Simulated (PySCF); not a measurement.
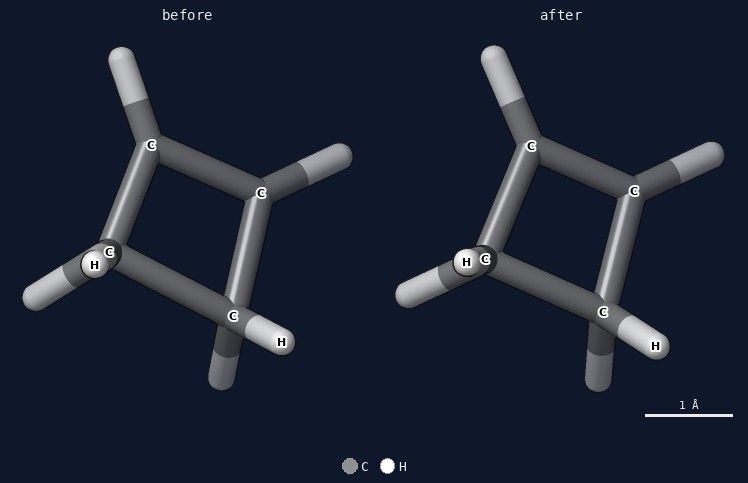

The structure of C$_{4}$H$_{6}$ before (left) and after (right) a relaxation, at one scale.

A stick model, seen at a tilt.

The start comes from MMFF94s. Its atoms were then displaced at random by about 0.03 Å.

Theory: PySCF, PBE0-D3(BJ)/def2-SVP geometry optimisation, gas phase. 

Q: Describe what moved and what it gained.

A: A C atom moves most after the best rigid fit: 0.088 Å. By element the largest moves are C 0.088 Å, H 0.070 Å. Among the contacts that change: C–C 1.665 → 1.558 Å, C–C 1.447 → 1.342 Å, C–C 1.419 → 1.510 Å, C–H 1.022 → 1.103 Å. Bond angles that change, for instance: H–C–H 117.6° → 108.2°, C–C–H 108.3° → 114.9°, C–C–H 121.5° → 115.8°. After 9 geometry steps the energy has fallen by 94.1 kJ/mol. The run took 19 s on 1 thread of Arm Neoverse V1, on a shared host.
